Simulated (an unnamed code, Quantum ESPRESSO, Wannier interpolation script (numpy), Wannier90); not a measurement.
# Do two codes agree on the Hall response of 1 ML Ni on Rh(111), fcc site, 1 substrate layers?, part 2 of 2

Aim: run one cell of 1 ML Ni on Rh(111), fcc site, 1 substrate layers through two programs and see how far the Hall conductivities agree.

unnamed code, and Quantum ESPRESSO with Wannier90; PBEsol, plane waves, spinors with spin–orbit coupling; Wannier interpolation.

So far. Step 4 (Berry-phase sums): On the meshes from coarse to fine the spin Hall component z:xy at 200 K reads 0.161, 0.313 and 0.229 (hbar/e) e²/h. The last step changes it by about 37 %, so the sum is not converged. Step 5 (SCF on spinors, Quantum ESPRESSO): The run ends ferromagnetic, in the typed pattern.

### 8. Wannier90

Level of this step: PBEsol plane-wave DFT on spinors with spin-orbit coupling, PseudoDojo norm-conserving fully relativistic potentials; Wannier functions (Wannier90).

The subspace is chosen for smoothness across the zone with the frozen states kept; with no localisation steps the functions are the projections of the trial orbitals on that subspace.

w.win

```
num_wann = 36
num_bands = 160
exclude_bands = 1-16
dis_win_max = 41.51
dis_froz_max = 4.28
dis_num_iter = 100
dis_conv_tol = 1e-7
dis_mix_ratio = 0.8
num_iter = 0
conv_tol = 1e-6
conv_window = 4
num_print_cycles = 50
guiding_centres = true
spinors = true
spn_formatted = true
write_u_matrices = true
begin projections
f=0.000000,0.000000,0.435722:s;p;d
f=0.666667,0.333333,0.564278:s;p;d
end projections
begin unit_cell_cart
ang
 2.68396500 0.00000000 0.00000000
 -1.34198300 2.32438200 0.00000000
 0.00000000 0.00000000 16.06528700
end unit_cell_cart
begin atoms_frac
Rh 0.00000000 0.00000000 0.43572200
Ni 0.66666700 0.33333300 0.56427800
end atoms_frac
mp_grid = 6 6 1
begin kpoints
 0.0000000000 0.0000000000 0.0000000000
 0.0000000000 0.1666666667 0.0000000000
 0.0000000000 0.3333333333 0.0000000000
 ... (the rest of the uniform mesh)
end kpoints
```

The run is started by

```console
> OMP_NUM_THREADS=1 mpirun -n 2 wannier90.x w > wannier90.out
```

The program printed:

```text
[excerpt: banners, tables of k-points and intermediate centres left out]
                                    SYSTEM
                                    ------
                              Lattice Vectors (Ang)
                    a_1     2.683965   0.000000   0.000000
                    a_2    -1.341983   2.324382   0.000000
                    a_3     0.000000   0.000000  16.065287
                   Unit Cell Volume:     100.22426  (Ang^3)
                        Reciprocal-Space Vectors (Ang^-1)
                    b_1     2.341009   1.351582  -0.000000
[...]
 All done: wannier90 exiting
```

Wannier90's subspace iteration was stopped at its cap, which is common practice; the check of the interpolation is the first test of the model.

This step gave:

| Item | Value |
| --- | --- |
| gauge-invariant spread | 25.98 Å² |
| diagonal spread | 0.04818 Å² |
| off-diagonal spread | 19.84 Å² |
| total spread | 45.87 Å² |

Interpolated by postw90 (geninterp) along a path through the zone, the model misses the run's bands near the Fermi energy by 11 meV r.m.s. (98 meV at most).

### 9. Sums over the zone

The same sums are made on Wannier90's model.

A script takes Wannier90's subspace and gauge as they are, with no iterations of its own, and reads the exact spin matrices. Pairs of states closer than 0.02 eV are damped in the spin and orbital sums (the key broadening serves the optics alone). Meshes are rounded to multiples of the Wannier mesh, and the results are averaged over the point group, which imposes its zeros and equalities. The key l_leaves_out drops the listed p shells from the orbital operator. The cell holds 16.1 Å along the normal, vacuum included. Logs give S/cm of that cell; tables and results give the sheet's conductance, and components with a current or field along the normal have no meaning. The axis is that of the majority spin, which the programs print as a positive magnetization.

berry.in

```
seed = w
model = wannier90
reduce_mesh = true
fermi_energy = 1.28144
temperature = 200
threads = 2
electrons = 19
moments = 0.000 0.000 0.798  -0.000 0.000 0.950
meshes = 54 54 1  114 114 1  168 168 1
outer_window = -5.53 41.51
frozen_window = -5.53 4.28
l_leaves_out = 2 5  # p shells of the metals
broadening = 0.2
plane = -0.5 -0.5 -0.0  1 0 0  0 1 0
plane_points = 61
node_window = 0.2
node_mesh = 14
```

The run is started by

```console
> python berry.py berry.in
```

The program printed:

```text
Wannier interpolation of Berry-phase quantities

 bands 160, functions 36, k-points 36 (6 6 1), neighbours 8
 states in the outer window: 124 to 158; frozen: 20 to 26
 subspace: Omega_I = 25.9789 A^2 [...]; least singular value of the projections 1.30e-01; [...]; share on the trial orbitals 0.9714
 total spread 45.8696 A^2
   n      centre (A)                     spread (A^2)
   1    0.0000    0.0000    7.0732     2.2974
   2    0.0000    0.0000    7.0694     2.3049
   3    0.0000    0.0000    6.6088     2.3980
   4    0.0000    0.0000    6.6727     2.2278
   5    0.0000    0.0003    6.9686     2.2949
   6    0.0000    0.0024    6.9651     2.3125
[...]
sums are averaged over 6 operations of the point group (3 with time reversal)
 Fermi level of the model for 19 electrons at 200 K: 1.2964 eV (+15 meV from the typed one)
 model ready after 9 s

 anomalous Hall conductivity at the Fermi level (S/cm)
   mesh            T = 0: yz          zx          xy    |  T: yz          zx          xy       seconds   points summed
   54   54    1          0.0         0.0       228.0  |         0.0         0.0       187.2       6.9      2916
  114  114    1          0.0         0.0       152.7  |         0.0         0.0       158.7       5.9      2520
  168  168    1          0.0         0.0       215.1  |         0.0         0.0       188.3      12.8      5220
 mesh 54 54 1: spin Hall z:xy x:yz y:zx      93.7       6.5      55.4; orbital     900.2    -287.5     710.8; Nernst   0.000   0.000  -1.396
 mesh 114 114 1: spin Hall z:xy x:yz y:zx     101.9       6.6      46.1; orbital     902.6    -286.4     715.4; Nernst   0.000   0.000  -1.453
 mesh 168 168 1: spin Hall z:xy x:yz y:zx      99.4       6.8      57.8; orbital     896.5    -287.4     708.6; Nernst   0.000   0.000  -1.496
 largest part removed by the averaging on the shifted mesh 54 54 1 (noise of model and mesh): ahc 3, shc 124, ohc 40

 at the Fermi level, T = 200 K: states below 19.000, density of states 3.822 /eV a cell
 anomalous Nernst conductivity yz zx xy (A/(m K)):     0.000     0.000    -1.496
 plasma energies xx yy zz (eV):    3.640    3.640    0.000
 spin moment of the model (muB):    0.000    0.000    1.700
 orbital moment about the atoms (muB):   0.0000   0.0000   0.1477
 spin Hall conductivity ((hbar/e) S/cm); rows current, columns field
   x       -54.5        0.0        0.0
             0.0       54.5        6.8
             0.0      -57.8        0.0
   y         0.0       54.5       -6.8
            54.5        0.0        0.0
            57.8        0.0        0.0
   z         0.0       99.4        0.0
           -99.4        0.0        0.0
             0.0        0.0        0.0
 orbital (atom-centred) Hall conductivity ((hbar/e) S/cm); rows current, columns field
   x      -267.9        0.0        0.0
             0.0      267.9     -287.4
             0.0     -708.6        0.0
   y         0.0      267.9      287.4
           267.9        0.0        0.0
           708.6        0.0        0.0
   z         0.0      896.5        0.0
          -896.5        0.0        0.0
             0.0        0.0        0.0
 Berry curvature dipole D_ab:   0.0000   0.0188   0.0000  -0.0188   0.0000   0.0000   0.0000   0.0000   0.0000

[...]
curvature map on 61 x 61 points: largest |Omega| x y z (A^2)       92.8       97.7      193.9

 touching points of neighbouring bands within 0.2 eV: 0 found (1 s; the search isn't exhaustive)
    k (fractional)              lower band  E-EF (eV)  Chern number

 done after 41 s
```

Wall time 41 s (2 threads); peak memory 0.59 GiB.

The model follows the run's bands within 1.5 eV of the Fermi energy to 11 meV r.m.s. and 98 meV at worst, inside the 50 and 400 meV that were set as limits.

On the meshes from coarse to fine the Hall conductance at 200 K reads 0.776, 0.658 and 0.781 e²/h. The last step changes it by about 16 %, so the sum is not converged.

On the meshes from coarse to fine the spin Hall component z:xy at 200 K reads 0.389, 0.423 and 0.412 (hbar/e) e²/h. The last step changes it by about 3 %, so at the Fermi energy the sum has settled for this model.

### 10. Side by side

Potentials: norm-conserving in the unnamed code, norm-conserving in Quantum ESPRESSO (the same PseudoDojo files). Cutoffs 1070 and 1129.3 eV, self-consistent meshes 9×9×1 and 9×9×1, smearing 0.05 and 0.05 eV.

| quantity | unnamed code | Quantum ESPRESSO |
| --- | --- | --- |
| Hall conductivity, xy (e²/h) | 0.86 | 0.781 |
| spin Hall conductivity ((hbar/e) e²/h) | 0.229 | 0.412 |
| miss along the path near the Fermi energy, r.m.s. (eV) | 0.03302 | 0.0108 |

The runs together. Anomalous Hall conductivity against shift of the Fermi energy, zero at the neutral filling:

| shift of the Fermi energy (eV) | unnamed code (e²/h) | Quantum ESPRESSO (e²/h) |
| --- | --- | --- |
| -1.50 | -0.45 | -0.777 |
| -1.25 | -3.47 | -3.84 |
| -1.00 | 0.296 | -0.684 |
| -0.75 | -1.41 | -1.69 |
| -0.50 | -1.64 | -2.98 |
| -0.25 | -1.23 | -2.11 |
| 0.00 | 0.860 | 0.781 |
| 0.25 | 0.406 | 1.72 |
| 0.50 | 2.80 | 2.82 |
| 0.75 | -0.512 | -0.826 |
| 1.00 | 0.093 | 0.01 |
| 1.25 | 1.02 | 0.997 |
| 1.50 | 1.22 | 1.23 |

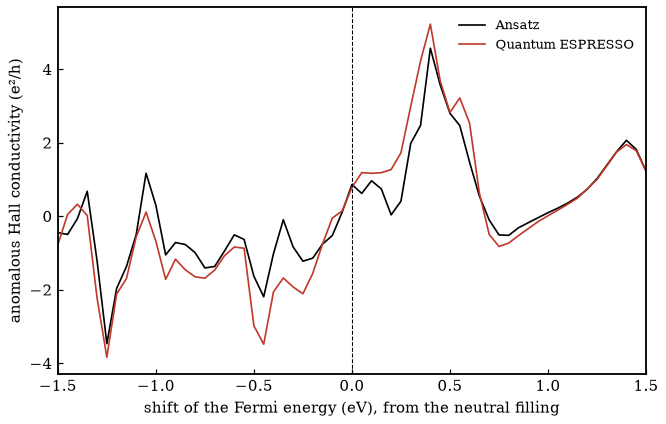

Anomalous Hall conductivity against shift of the Fermi energy.

### 11. Outcome

* Hall conductivity, xy, the unnamed code: 0.86 e²/h
* Hall conductivity, xy, Quantum ESPRESSO: 0.781 e²/h
* spin Hall conductivity, the unnamed code: 0.229 (hbar/e) e²/h
* spin Hall conductivity, Quantum ESPRESSO: 0.412 (hbar/e) e²/h

The Hall conductivities, 0.86 and 0.781, differ by 9.2 % of the larger, which lies inside the last mesh step of the sums (0.12), so no difference between the programs is shown. The spin Hall conductivities, 0.229 and 0.412, differ by 44 % of the larger, more than the last mesh step of either sum. The cause can lie in the models or in the self-consistent states themselves; these runs don't tell which. In doubt for the unnamed code: the Hall value (not converged in the mesh; a trial orbital is missing at some k-point) and the spin Hall value (not converged in the mesh; on the coarsest mesh the averaging over the point group removed a part that isn't small against it; a trial orbital is missing at some k-point). A shift of the Fermi energy by ±0.1 eV moves the largest component of the unnamed-code model between -0.529 and 0.962 e²/h, so doping, disorder or another functional can change it much. In doubt for Quantum ESPRESSO: the Hall value (not converged in the mesh) and the spin Hall value (on the coarsest mesh the averaging over the point group removed a part that isn't small against it; on a common mesh the model from a second program gives 0.229 against 0.412 for one component). Over the scan the two curves (xy) lie furthest apart at a shift of 0.35 eV (2.47 against 4.22), which is 34 % of the larger curve's peak. Both models are summed by one script on like meshes, so this tests the states and the Wannier functions, not the sum. The spin operators differ too: projected for the unnamed code, exact for Quantum ESPRESSO. The self-consistent runs give net moments of 1.73 and 1.73 μB a cell. In the results only the spin Hall component with the spin along the moments is given; where spin–orbit splittings are small, it also hangs on the damping of close pairs (0.02 eV here). Only the intrinsic part is computed; wherever there are carriers, scattering adds side-jump and skew parts of either sign. The typed magnetic state was kept; it was not shown to be the lowest, and a real sample may order otherwise. The atoms were not relaxed.

[Logs and program files are shortened in this print: banners, set-up blocks, solver, clock and traceback lines can be left out without a mark of their own.]

[Logs are printed without paths, hosts, clocks, repeated set-up lines and the standing remarks that a program may print on its own settings, such as how far it seeks lower states.]

[Hosts, paths, dates, database ids (printed as entryN), source tags and the programs' standing remarks are cut or masked in the printed files.]

[Where a cell is said to come from a database of computed structures, the database is the Materials Project.]

[Lattice constants of own cells that a recipe calls measured were typed without a cited source.]

[This study's Quantum ESPRESSO runs used version 7.5.]
